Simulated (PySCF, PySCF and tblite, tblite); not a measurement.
# C₅H₁₀OS: a path driven as rotation about a bond, and NMR exchange, part 2 of 2

PySCF and tblite. Atoms count from 0.

### 9 Kinetics and line shapes

The job: settings as JSON, then the geometry in Å.

```
{"job": {"smiles": "COC1CCSC1", "charge": 0, "mult": 1, "motion": "rotation", "what": "single bond", "atoms": [2, 1], "drives": [{"terms": [["t", [3, 2, 1, 0], 0.3333333333333333], ["t", [6, 2, 1, 0], 0.3333333333333333], ["t", [10, 2, 1, 0], 0.3333333333333333]], "by": -120, "n": 8}], "study": "path", "level": {"kind": "nmr", "xc": "revPBE", "basis": "pcSseg-1"}, "fields": [60, 200, 400], "first": 0, "seed": 30, "kind": "path"}, "charge": 0, "multiplicity": 1}
C      2.505360     0.213032     0.105258
O      1.317697    -0.165516     0.756077
C      0.178677    -0.180668    -0.067473
C     -0.970924    -0.855447     0.682508
C     -2.215666    -0.649476    -0.156321
S     -2.086020     1.042681    -0.850303
C     -0.326030     1.222906    -0.422777
H      3.305718     0.070812     0.828619
H      2.482825     1.262616    -0.207217
H      2.691584    -0.415336    -0.774251
H      0.392679    -0.734705    -0.997787
H     -0.766176    -1.913465     0.841946
H     -1.069994    -0.370402     1.654637
H     -3.135352    -0.712798     0.420424
H     -2.261984    -1.347626    -0.992651
H      0.189023     1.664383    -1.273714
H     -0.238415     1.881040     0.443114
```

What it wrote:

```text
stationary points (kcal/mol above the start)
  n  kind          group   xTB      DFT    lowest mode
  0  minimum      C1       0.00     0.00      81.0
  1  saddle       C1       1.31     1.38     -79.0
  2  minimum      C1       0.45     0.38      63.0

GFN2-xTB energies: T/K, barrier G, reaction G (kcal/mol), k forward, k back (1/s)
 150.00     1.31     0.41   3.86e+10   1.53e+11
 200.00     1.40     0.41   1.23e+11   3.44e+11
 250.00     1.51     0.41    2.5e+11   5.72e+11
 298.15     1.62     0.41   4.01e+11   8.04e+11
 350.00     1.76     0.41   5.82e+11   1.05e+12
 400.00     1.90     0.42   7.65e+11   1.29e+12
 500.00     2.20     0.42   1.14e+12   1.74e+12

revPBE/pcSseg-1 + D3(BJ) energies: T/K, barrier G, reaction G (kcal/mol), k forward, k back (1/s)
 150.00     1.38     0.34   3.04e+10   9.56e+10
 200.00     1.47     0.34   1.03e+11   2.42e+11
 250.00     1.58     0.34   2.17e+11   4.31e+11
 298.15     1.69     0.34   3.56e+11   6.34e+11
 350.00     1.83     0.34   5.25e+11   8.62e+11
 400.00     1.97     0.35      7e+11   1.08e+12
 500.00     2.27     0.35   1.06e+12   1.51e+12
```

Barriers by level (kcal/mol; entropies in cal/(mol K)). Zero-point and thermal terms come from xTB in every row. ΔG‡ leaves symmetry out; the rate counts one path; effective ΔG‡, where given, is the barrier that would give that rate by Eyring's equation alone:

```csv
level,ΔE‡,with zero-point,ΔH‡,ΔS‡,ΔG‡ (298 K),ΔE of reaction,k at 298 K (1/s),effective ΔG‡
GFN2-xTB,1.31,1.17,0.71,-3.1,1.62,0.45,4e+11,1.62
revPBE/pcSseg-1 + D3(BJ),1.38,1.24,0.78,-3.1,1.69,0.38,3.6e+11,1.69
```

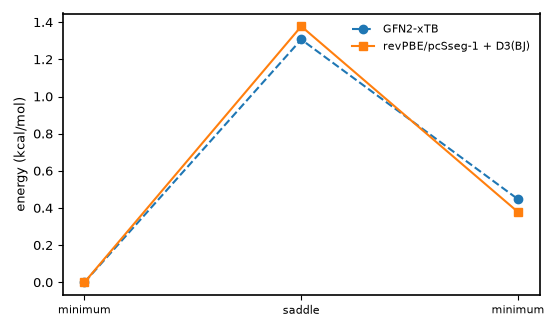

The xTB stationary points, at both levels.

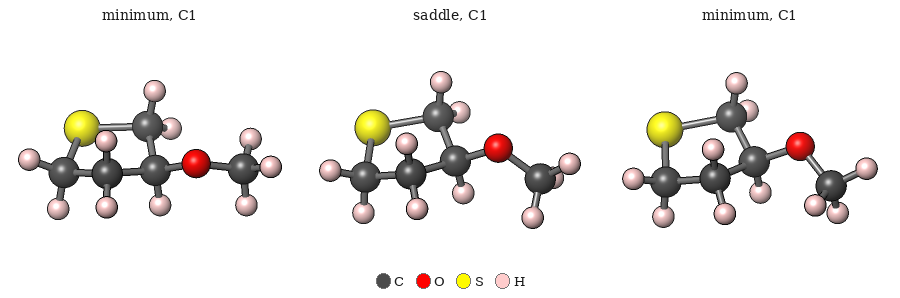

The stationary points in order.

Sites that the driver pairs across this motion, and where their lines would merge (no couplings; faster rotations or exchange between molecules can average them sooner):

```csv
nucleus,sites: shielding (ppm),proton frequency (MHz),spread (Hz),coalescence (K),lines at 298 K
13C,C3: 142.1; C3 (end): 147.3,400,529,below 40,–
13C,C6: 144.8; C6 (end): 142.3,400,253,below 40,–
1H,H12: 29.86; H12 (end): 30.38,400,208,below 40,–
17O,O1: 273.8; O1 (end): 277.4,400,191,below 40,–
13C,C4: 150.2; C4 (end): 148.4,400,184,below 40,–
1H,H11: 29.61; H11 (end): 29.33,400,112,below 40,–
1H,H16: 29.07; H16 (end): 28.82,400,98,below 40,–
1H,H13: 29.07; H13 (end): 28.89,400,73,below 40,–
```

Rows that set an atom against itself at the end compare its shielding in the two forms.

Lines of quadrupolar nuclei are broad, so their coalescence could hardly be seen.

### 10 Shieldings, start: BP86/pcSseg-1

The job: settings as JSON, then the geometry in Å.

```
{"job": {"kind": "nmr", "xc": "BP86", "basis": "pcSseg-1", "pop": false}, "charge": 0, "multiplicity": 1}
C      2.505360     0.213032     0.105258
O      1.317697    -0.165516     0.756077
C      0.178677    -0.180668    -0.067473
C     -0.970924    -0.855447     0.682508
C     -2.215666    -0.649476    -0.156321
S     -2.086020     1.042681    -0.850303
C     -0.326030     1.222906    -0.422777
H      3.305718     0.070812     0.828619
H      2.482825     1.262616    -0.207217
H      2.691584    -0.415336    -0.774251
H      0.392679    -0.734705    -0.997787
H     -0.766176    -1.913465     0.841946
H     -1.069994    -0.370402     1.654637
H     -3.135352    -0.712798     0.420424
H     -2.261984    -1.347626    -0.992651
H      0.189023     1.664383    -1.273714
H     -0.238415     1.881040     0.443114
```

What it wrote:

```text
coarse grid: 14344 points
cycle   1  E = -669.7640083016  dE =  6.557e-01  |g| = 6.838e-01  |ddm| = 3.712e+00
cycle   2  E = -669.5336368421  dE =  2.304e-01  |g| = 1.269e+00  |ddm| = 2.264e+00
cycle   3  E = -669.8583003449  dE = -3.247e-01  |g| = 1.834e-01  |ddm| = 1.781e+00
cycle   4  E = -669.8649983417  dE = -6.698e-03  |g| = 5.836e-02  |ddm| = 2.389e-01
cycle   5  E = -669.8656575953  dE = -6.593e-04  |g| = 1.983e-02  |ddm| = 6.585e-02
cycle   6  E = -669.8657443577  dE = -8.676e-05  |g| = 7.713e-03  |ddm| = 3.591e-02
cycle   7  E = -669.8657594007  dE = -1.504e-05  |g| = 1.475e-03  |ddm| = 9.206e-03
cycle   8  E = -669.8657598890  dE = -4.883e-07  |g| = 4.157e-04  |ddm| = 1.574e-03
final grid: 132720 points
cycle   9  E = -669.9449384474  dE = -6.107e-05  |g| = 1.011e-02  |ddm| = 3.773e-02
cycle  10  E = -669.9448843573  dE =  5.409e-05  |g| = 1.978e-02  |ddm| = 2.060e-02
cycle  11  E = -669.9449564692  dE = -7.211e-05  |g| = 1.535e-03  |ddm| = 1.566e-02
cycle  12  E = -669.9449570117  dE = -5.425e-07  |g| = 3.649e-04  |ddm| = 2.006e-03
cycle  13  E = -669.9449570196  dE = -7.890e-09  |g| = 1.078e-04  |ddm| = 5.909e-04
cycle  14  E = -669.9449570453  dE = -2.573e-08  |g| = 4.503e-05  |ddm| = 2.103e-04
cycle  15  E = -669.9449570458  dE = -4.777e-10  |g| = 5.699e-06  |ddm| = 4.323e-05
converged SCF energy = -669.9449570458

GIAO shielding tensors (ppm)
atom      isotropic    diamagn.    paramagn.     s11        s22        s33       span
  0 C      119.307     244.736    -125.428     84.814     94.499    178.608     93.795
  1 O      276.326     396.208    -119.882    225.305    272.666    331.008    105.703
  2 C       88.874     245.671    -156.798     49.052     74.793    142.775     93.723
  3 C      141.007     247.732    -106.725    111.334    150.712    160.975     49.641
  4 C      149.646     250.682    -101.037    121.183    157.242    170.512     49.329
  5 S      507.433    1055.278    -547.844    236.952    491.348    794.001    557.049
  6 C      143.818     251.477    -107.659    116.326    151.904    163.224     46.898
  7 H       27.730      28.180      -0.451     23.818     25.141     34.231     10.413
  8 H       28.069      29.697      -1.628     23.914     26.048     34.246     10.332
  9 H       28.330      29.367      -1.037     24.697     25.857     34.438      9.741
 10 H       27.802      32.614      -4.812     25.665     27.904     29.836      4.171
 11 H       29.536      30.504      -0.968     25.176     27.709     35.722     10.547
 12 H       29.781      31.157      -1.376     25.983     28.817     34.543      8.559
 13 H       29.006      28.555       0.451     24.044     26.521     36.453     12.409
 14 H       28.649      30.049      -1.399     23.254     26.600     36.094     12.840
 15 H       28.573      30.980      -2.407     23.215     28.102     34.404     11.189
 16 H       29.004      31.295      -2.290     23.455     28.513     35.044     11.590
```

Wall time 44 s (1 thread of Intel Xeon Platinum 8259CL at 2.50GHz, shared host); peak memory 0.7 GiB.

Key values: HOMO -5.08 eV, LUMO -0.14 eV; dipole 1.79 D.

### 11 Single-point energy, saddle of leg 1: BP86/pcSseg-1

The job: settings as JSON, then the geometry in Å.

```
{"job": {"kind": "sp", "xc": "BP86", "basis": "pcSseg-1", "pop": false}, "charge": 0, "multiplicity": 1}
C      2.532012    -0.066889     0.127747
O      1.317303     0.347418     0.699197
C      0.168944     0.128860    -0.093779
C     -0.836791    -0.795792     0.604294
C     -2.113464    -0.734502    -0.208917
S     -2.278508     1.003956    -0.775311
C     -0.574690     1.446965    -0.318479
H      3.304584     0.172694     0.855896
H      2.740427     0.464955    -0.807920
H      2.540393    -1.146069    -0.065482
H      0.447063    -0.303675    -1.064522
H     -0.456970    -1.815501     0.671252
H     -0.999154    -0.416690     1.614435
H     -3.000393    -0.991179     0.365462
H     -2.060483    -1.365902    -1.096361
H     -0.141059     2.048408    -1.114573
H     -0.589214     2.022942     0.607060
```

What it wrote:

```text
coarse grid: 14344 points
cycle   1  E = -669.7623333294  dE =  6.491e-01  |g| = 6.876e-01  |ddm| = 3.708e+00
cycle   2  E = -669.5350101082  dE =  2.273e-01  |g| = 1.266e+00  |ddm| = 2.195e+00
cycle   3  E = -669.8577898217  dE = -3.228e-01  |g| = 1.813e-01  |ddm| = 1.708e+00
cycle   4  E = -669.8643644634  dE = -6.575e-03  |g| = 5.871e-02  |ddm| = 2.387e-01
cycle   5  E = -669.8650364442  dE = -6.720e-04  |g| = 1.969e-02  |ddm| = 6.476e-02
cycle   6  E = -669.8651236277  dE = -8.718e-05  |g| = 7.613e-03  |ddm| = 3.464e-02
cycle   7  E = -669.8651373549  dE = -1.373e-05  |g| = 1.514e-03  |ddm| = 9.087e-03
cycle   8  E = -669.8651378828  dE = -5.279e-07  |g| = 4.203e-04  |ddm| = 1.598e-03
final grid: 132720 points
cycle   9  E = -669.9431542317  dE = -5.938e-05  |g| = 9.818e-03  |ddm| = 3.463e-02
cycle  10  E = -669.9431036186  dE =  5.061e-05  |g| = 1.897e-02  |ddm| = 1.963e-02
cycle  11  E = -669.9431717306  dE = -6.811e-05  |g| = 1.516e-03  |ddm| = 1.483e-02
cycle  12  E = -669.9431722939  dE = -5.633e-07  |g| = 3.773e-04  |ddm| = 1.991e-03
cycle  13  E = -669.9431722915  dE =  2.449e-09  |g| = 1.246e-04  |ddm| = 6.342e-04
cycle  14  E = -669.9431722952  dE = -3.743e-09  |g| = 4.498e-05  |ddm| = 2.142e-04
cycle  15  E = -669.9431722957  dE = -4.729e-10  |g| = 5.482e-06  |ddm| = 3.940e-05
converged SCF energy = -669.9431722957
```

It took 31 s on 1 thread of Intel Xeon Platinum 8259CL at 2.50GHz, shared host; peak memory 0.49 GiB.

In short: HOMO -5.05 eV, LUMO -0.08 eV; dipole 2.44 D.

### 12 Shieldings, end: BP86/pcSseg-1

The job: settings as JSON, then the geometry in Å.

```
{"job": {"kind": "nmr", "xc": "BP86", "basis": "pcSseg-1", "pop": false}, "charge": 0, "multiplicity": 1}
C      2.417940    -0.238277     0.265431
O      1.369341     0.685211     0.419819
C      0.179216     0.337820    -0.246532
C     -0.640155    -0.758835     0.450931
C     -1.993609    -0.772547    -0.230173
S     -2.413014     0.980212    -0.568937
C     -0.718017     1.571815    -0.271523
H      3.292069     0.216355     0.727265
H      2.624229    -0.429936    -0.794652
H      2.201597    -1.190295     0.762689
H      0.405422     0.018163    -1.278287
H     -0.159523    -1.734724     0.376382
H     -0.740663    -0.493452     1.505202
H     -2.779978    -1.199113     0.388057
H     -1.959170    -1.296066    -1.186175
H     -0.443870     2.274143    -1.054920
H     -0.676392     2.072536     0.695759
```

What it wrote:

```text
coarse grid: 14344 points
cycle   1  E = -669.7645443849  dE =  6.560e-01  |g| = 6.842e-01  |ddm| = 3.713e+00
cycle   2  E = -669.5382317061  dE =  2.263e-01  |g| = 1.261e+00  |ddm| = 2.212e+00
cycle   3  E = -669.8594284555  dE = -3.212e-01  |g| = 1.799e-01  |ddm| = 1.723e+00
cycle   4  E = -669.8657283044  dE = -6.300e-03  |g| = 6.026e-02  |ddm| = 2.280e-01
cycle   5  E = -669.8664353627  dE = -7.071e-04  |g| = 2.034e-02  |ddm| = 6.713e-02
cycle   6  E = -669.8665311360  dE = -9.577e-05  |g| = 7.583e-03  |ddm| = 3.553e-02
cycle   7  E = -669.8665449115  dE = -1.378e-05  |g| = 1.531e-03  |ddm| = 9.184e-03
cycle   8  E = -669.8665454399  dE = -5.284e-07  |g| = 4.147e-04  |ddm| = 1.688e-03
final grid: 132720 points
cycle   9  E = -669.9444158960  dE = -6.867e-05  |g| = 1.082e-02  |ddm| = 4.190e-02
cycle  10  E = -669.9443515507  dE =  6.435e-05  |g| = 2.123e-02  |ddm| = 2.277e-02
cycle  11  E = -669.9444373714  dE = -8.582e-05  |g| = 1.604e-03  |ddm| = 1.715e-02
cycle  12  E = -669.9444379093  dE = -5.379e-07  |g| = 4.015e-04  |ddm| = 2.170e-03
cycle  13  E = -669.9444379457  dE = -3.640e-08  |g| = 1.414e-04  |ddm| = 6.706e-04
cycle  14  E = -669.9444379506  dE = -4.929e-09  |g| = 4.747e-05  |ddm| = 2.318e-04
cycle  15  E = -669.9444379511  dE = -5.193e-10  |g| = 6.439e-06  |ddm| = 4.397e-05
converged SCF energy = -669.9444379511

GIAO shielding tensors (ppm)
atom      isotropic    diamagn.    paramagn.     s11        s22        s33       span
  0 C      118.748     244.979    -126.231     84.539     92.934    178.769     94.230
  1 O      279.871     395.692    -115.822    239.753    269.122    330.737     90.985
  2 C       88.219     246.112    -157.893     48.613     74.290    141.753     93.139
  3 C      146.355     250.492    -104.137    125.858    151.316    161.892     36.034
  4 C      147.746     249.693    -101.947    115.017    157.033    171.187     56.170
  5 S      522.818    1054.871    -532.053    288.225    485.483    794.746    506.521
  6 C      141.228     248.828    -107.599    107.122    150.497    166.067     58.945
  7 H       27.670      28.175      -0.505     23.781     25.062     34.167     10.386
  8 H       28.316      29.480      -1.163     24.598     25.893     34.458      9.860
  9 H       28.062      30.249      -2.187     24.023     26.043     34.119     10.096
 10 H       27.886      32.660      -4.773     25.506     28.118     30.036      4.529
 11 H       29.273      31.945      -2.671     24.262     28.726     34.832     10.570
 12 H       30.308      31.735      -1.427     26.475     29.027     35.423      8.948
 13 H       28.820      28.665       0.155     23.666     26.521     36.274     12.608
 14 H       28.665      30.155      -1.490     23.111     26.824     36.060     12.949
 15 H       28.733      29.583      -0.850     23.915     27.115     35.169     11.254
 16 H       28.746      30.444      -1.698     23.581     27.829     34.827     11.245
```

Wall time 44 s (1 thread of Intel Xeon Platinum 8259CL at 2.50GHz, shared host); peak memory 0.71 GiB.

In short: HOMO -5.06 eV, LUMO -0.09 eV; dipole 2.66 D.

### 13 Second level: BP86/pcSseg-1 + D3(BJ)

The job: settings as JSON, then the geometry in Å.

```
{"job": {"smiles": "COC1CCSC1", "charge": 0, "mult": 1, "motion": "rotation", "what": "single bond", "atoms": [2, 1], "drives": [{"terms": [["t", [3, 2, 1, 0], 0.3333333333333333], ["t", [6, 2, 1, 0], 0.3333333333333333], ["t", [10, 2, 1, 0], 0.3333333333333333]], "by": -120, "n": 8}], "study": "path", "level": {"kind": "nmr", "xc": "BP86", "basis": "pcSseg-1", "wide": true}, "fields": [60, 200, 400], "first": 0, "seed": 30, "kind": "pathvar"}, "charge": 0, "multiplicity": 1}
C      2.505360     0.213032     0.105258
O      1.317697    -0.165516     0.756077
C      0.178677    -0.180668    -0.067473
C     -0.970924    -0.855447     0.682508
C     -2.215666    -0.649476    -0.156321
S     -2.086020     1.042681    -0.850303
C     -0.326030     1.222906    -0.422777
H      3.305718     0.070812     0.828619
H      2.482825     1.262616    -0.207217
H      2.691584    -0.415336    -0.774251
H      0.392679    -0.734705    -0.997787
H     -0.766176    -1.913465     0.841946
H     -1.069994    -0.370402     1.654637
H     -3.135352    -0.712798     0.420424
H     -2.261984    -1.347626    -0.992651
H      0.189023     1.664383    -1.273714
H     -0.238415     1.881040     0.443114
```

What it wrote:

```text
stationary points (kcal/mol above the start)
  n  kind          group   xTB      DFT    lowest mode
  0  minimum      C1       0.00     0.00      81.0
  1  saddle       C1       1.31     1.34     -79.0
  2  minimum      C1       0.45     0.36      63.0

GFN2-xTB energies: T/K, barrier G, reaction G (kcal/mol), k forward, k back (1/s)
 150.00     1.31     0.41   3.86e+10   1.53e+11
 200.00     1.40     0.41   1.23e+11   3.44e+11
 250.00     1.51     0.41    2.5e+11   5.72e+11
 298.15     1.62     0.41   4.01e+11   8.04e+11
 350.00     1.76     0.41   5.82e+11   1.05e+12
 400.00     1.90     0.42   7.65e+11   1.29e+12
 500.00     2.20     0.42   1.14e+12   1.74e+12

revPBE/pcSseg-1 + D3(BJ) energies: T/K, barrier G, reaction G (kcal/mol), k forward, k back (1/s)
 150.00     1.38     0.34   3.04e+10   9.56e+10
 200.00     1.47     0.34   1.03e+11   2.42e+11
 250.00     1.58     0.34   2.17e+11   4.31e+11
 298.15     1.69     0.34   3.56e+11   6.34e+11
 350.00     1.83     0.34   5.25e+11   8.62e+11
 400.00     1.97     0.35      7e+11   1.08e+12
 500.00     2.27     0.35   1.06e+12   1.51e+12

BP86/pcSseg-1 + D3(BJ) energies: T/K, barrier G, reaction G (kcal/mol), k forward, k back (1/s)
 150.00     1.34     0.33    3.5e+10   1.05e+11
 200.00     1.43     0.33   1.14e+11   2.59e+11
 250.00     1.54     0.33   2.36e+11   4.55e+11
 298.15     1.65     0.33   3.82e+11   6.64e+11
 350.00     1.79     0.33   5.58e+11   8.96e+11
 400.00     1.93     0.33   7.37e+11   1.12e+12
 500.00     2.23     0.34    1.1e+12   1.55e+12
```

Barriers by level (kcal/mol; entropies in cal/(mol K)). Zero-point and thermal terms come from xTB in every row. ΔG‡ leaves symmetry out; the rate counts one path; effective ΔG‡, where given, is the barrier that would give that rate by Eyring's equation alone:

```csv
level,ΔE‡,with zero-point,ΔH‡,ΔS‡,ΔG‡ (298 K),ΔE of reaction,k at 298 K (1/s),effective ΔG‡
GFN2-xTB,1.31,1.17,0.71,-3.1,1.62,0.45,4e+11,1.62
revPBE/pcSseg-1 + D3(BJ),1.38,1.24,0.78,-3.1,1.69,0.38,3.6e+11,1.69
BP86/pcSseg-1 + D3(BJ),1.34,1.19,0.74,-3.1,1.65,0.36,3.8e+11,1.65
```

### 14 Outcome

What follows sums up all 2 parts.

| quantity | value |
| --- | --- |
| barrier (revPBE/pcSseg-1 + D3(BJ)) | ΔE‡ 1.4, ΔG‡(298 K) 1.7 kcal/mol |
| barrier (GFN2-xTB) | ΔE‡ 1.3 kcal/mol |
| rate at 298 K | 3.6e+11 s⁻¹ |
| end of the path | 0.4 kcal/mol from the start |

The barrier is 1.4 kcal/mol at the DFT level (xTB: 1.3); with thermal terms and the count of paths the DFT value gives a rate of 3.6e+11 s⁻¹ at 298 K. An error of 1.4 kcal/mol changes that rate tenfold.
